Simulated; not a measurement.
**CH5NOS2: rigid torsion scan**

The task is a rigid torsion scan, for CH5NOS2. SMILES: NC(O)SS.

Computed with the Python package of the program. Level of theory: Hartree-Fock/def2-SVP.

### Step 1. Starting point

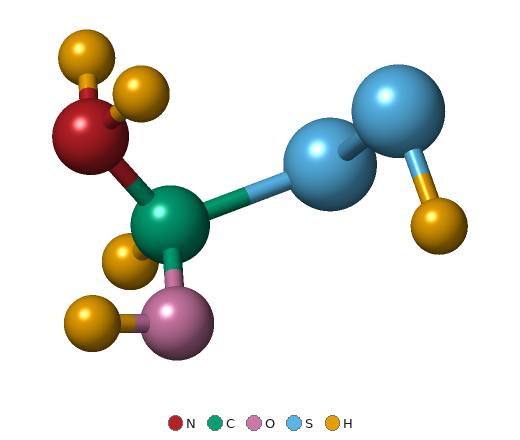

The structure that the script starts from, seen from a chosen angle (nitrogen red, carbon teal, oxygen pink, sulfur blue, hydrogen amber).

The script holds or builds the structure itself.

### Step 2. The code

File ch5nos2_torsion.py:

```python
"""Rigid torsion scan of CH5NOS2."""

from dataclasses import dataclass
import logging
import sys

import dft as az
from ase import Atoms

logging.basicConfig(stream=sys.stdout, format="[%(levelname)s] %(message)s")
log = logging.getLogger("run")
log.setLevel(logging.INFO)


@dataclass
class Settings:
    basis: str = "def2-SVP"
    xc: str = "HF"
    fmax: float = 0.02


opts = Settings()


def main() -> None:
    atoms = Atoms(["N", "C", "O", "S", "S", "H", "H", "H", "H", "H"], positions=[
        (-1.111, 0.0115, 0.7472),
        (-0.2292, -0.776, 0.0196),
        (0.9165, -0.806, 0.7725),
        (0.1394, -0.1236, -1.6536),
        (0.9157, 1.7049, -1.327),
        (-0.7825, 1.0194, 0.6761),
        (-1.984, 0.0964, 0.1801),
        (-0.5769, -1.7748, -0.0658),
        (0.6116, -0.7245, 1.7361),
        (2.1837, 1.3216, -1.0823),
    ])

    # relax first, so that the scan starts from a minimum
    first = (
        az.Crystal.molecule_from_ase(atoms).calculation()
        .basis(gaussian=opts.basis)
        .functional(opts.xc)
        .relax(force_tolerance=opts.fmax, max_steps=80)
    )
    atoms.positions = first.run().report["positions_ang"]

    start = atoms.get_dihedral(0, 1, 3, 4)
    energies = {}
    for turn in range(0, 360, 30):
        turned = atoms.copy()
        turned.set_dihedral(0, 1, 3, 4, start + turn, indices=[3, 4, 9])
        calc = (
            az.Crystal.molecule_from_ase(turned).calculation()
            .basis(gaussian=opts.basis)
            .functional(opts.xc)
        )
        energies[round((start + turn) % 360)] = calc.run().report["free_energy_ev"]
    floor = min(energies.values())
    log.info("dihedral N0-C1-S3-S4 (deg)   E - E(min) (kJ/mol)")
    for angle, e in sorted(energies.items()):
        log.info(f"{angle:8d} {96.485332 * (e - floor):14.3f}  " + "#" * int(30 * (e - floor) / max(max(energies.values()) - floor, 1e-9)))


if __name__ == "__main__":
    main()
```

### Step 3. The input behind the calls

The engine receives this input (first run):

```yaml
crystal:
  periodic: [false, false, false]
  atoms:
    - { symbol: "N", position_ang: [-1.111, 0.0115, 0.7472] }
    - { symbol: C, position_ang: [-0.2292, -0.776, 0.0196] }
    - { symbol: O, position_ang: [0.9165, -0.806, 0.7725] }
    - { symbol: S, position_ang: [0.1394, -0.1236, -1.6536] }
    - { symbol: S, position_ang: [0.9157, 1.7049, -1.327] }
    - { symbol: H, position_ang: [-0.7825, 1.0194, 0.6761] }
    - { symbol: H, position_ang: [-1.984, 0.0964, 0.1801] }
    - { symbol: H, position_ang: [-0.5769, -1.7748, -0.0658] }
    - { symbol: H, position_ang: [0.6116, -0.7245, 1.7361] }
    - { symbol: H, position_ang: [2.1837, 1.3216, -1.0823] }
basis:
  gaussian:
    orbitals: def2-SVP
hamiltonian:
  xc: hf
relax:
  f_tol: 0.02
  max_steps: 80
```

### Step 4. Launch

On the command line:

```sh
python ch5nos2_torsion.py
```

Standard output:

```text
[INFO] dihedral N0-C1-S3-S4 (deg)   E - E(min) (kJ/mol)
[INFO]       30         13.097  ###########
[INFO]       60          0.000
[INFO]       90         13.357  ###########
[INFO]      120         34.145  ##############################
[INFO]      150         32.201  ############################
[INFO]      180         20.076  #################
[INFO]      210         20.045  #################
[INFO]      240         22.832  ####################
[INFO]      270         16.897  ##############
[INFO]      300         13.039  ###########
[INFO]      330         23.647  ####################
[INFO]      360         30.064  ##########################
```

It took 39 s on 1 thread of Arm Neoverse V1, shared host; peak memory 0.29 GiB.

### Step 5. How the relaxation of run 0 went

The steps of the relaxation:

| step | E - E(step 1) (eV) | largest force component (eV/Å) |
| --- | --- | --- |
| 1 | 0.0000 | 3.5594 |
| 2 | -0.4534 | 1.1802 |
| 3 | -0.5262 | 0.6729 |
| 4 | -0.5166 | 0.8415 |
| 5 | -0.5632 | 0.1848 |
| 6 | -0.5655 | 0.1474 |
| 7 | -0.5666 | 0.0195 |

Step 1 is the start. Step 4 was tried and not accepted.

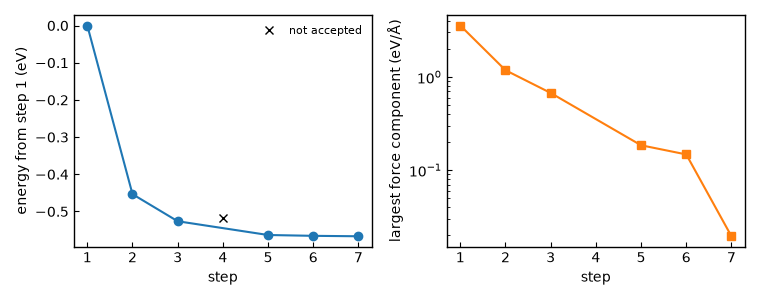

Energy and largest force along the relaxation.

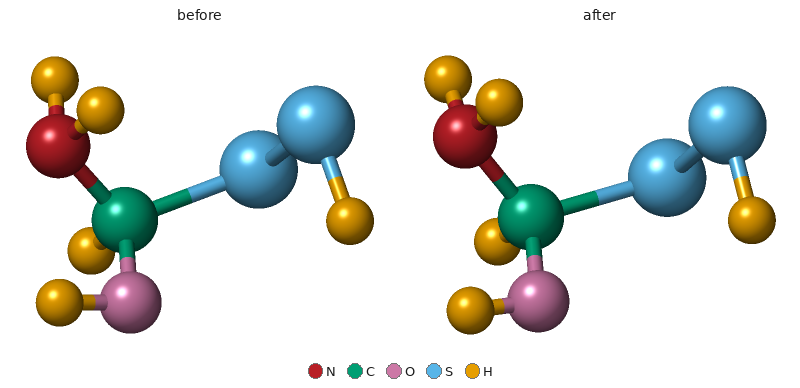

The structure before (left) and after (right) the relaxation, drawn at the same scale.

Before: Bond lengths: N1–C2 1.388 Å, C2–O3 1.371 Å, C2–S4 1.833 Å, S4–S5 2.013 Å, N1–H6 1.062 Å, N1–H7 1.044 Å, C2–H8 1.061 Å, O3–H9 1.014 Å, S5–H10 1.347 Å. Angles: N1–C2–O3 104.8°, N1–C2–S4 113.8°, N1–C2–H8 111.6°, O3–C2–S4 109.9°, O3–C2–H8 107.3°, S4–C2–H8 109.1°, C2–N1–H6 107.9°, C2–N1–H7 107.0°, H6–N1–H7 98.3°, C2–O3–H9 105.6°, C2–S4–S5 104.6°, S4–S5–H10 97.7°.

After: Bond lengths: N1–C2 1.420 Å, C2–O3 1.377 Å, C2–S4 1.844 Å, S4–S5 2.072 Å, N1–H6 1.006 Å, N1–H7 1.003 Å, C2–H8 1.094 Å, O3–H9 0.947 Å, S5–H10 1.337 Å. Angles: N1–C2–O3 109.9°, N1–C2–S4 116.6°, N1–C2–H8 108.7°, O3–C2–S4 108.0°, O3–C2–H8 111.8°, S4–C2–H8 101.6°, C2–N1–H6 111.3°, C2–N1–H7 112.2°, H6–N1–H7 108.7°, C2–O3–H9 107.6°, C2–S4–S5 101.6°, S4–S5–H10 98.2°.

Run 0 is this relaxation; the runs after it count from 1.

### Step 6. The engine's runs

The 12 runs, in the order started:

```
run  turn (°)  energy from run 1 (eV)  SCF cycles  CPU time (s)
  1         0                  0.0000          11           1.4
  2        30                  0.1384          11           1.4
  3        60                  0.3539          11           1.4
  4        90                  0.3337          11           1.4
  5       120                  0.2081          11           1.4
  6       150                  0.2078          11           1.4
  7       180                  0.2366          11           1.4
  8       210                  0.1751          11           1.4
  9       240                  0.1351          11           1.4
 10       270                  0.2451          11           1.4
 11       300                  0.3116          11           1.4
 12       330                  0.1357          11           1.4
```

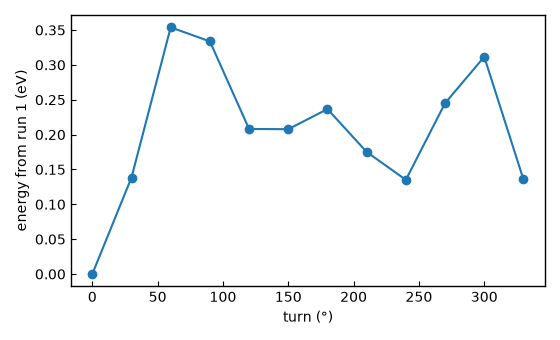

Energy against turn; lines join the points.

### Step 7. Outcome

| quantity | value |
| --- | --- |
| runs compared | 12 |
| range of energy | 0.354 eV |
| lowest point, turn (°) | 0 |

The lowest point lies at a turn of 0°, the highest 0.354 eV (34.1 kJ/mol) above it at 60°. The grid can miss the true lowest and highest points, and the rest of the molecule is held rigid. Run 0: After 5 moves the largest shift is 0.153 Å, of atom 7 (H). The scan is rigid and the energies are electronic, in a modest basis. With rigid groups the curve can differ much from the relaxed path, the start wasn't checked as a minimum of this torsion, and equivalent turns needn't return to the same energy.
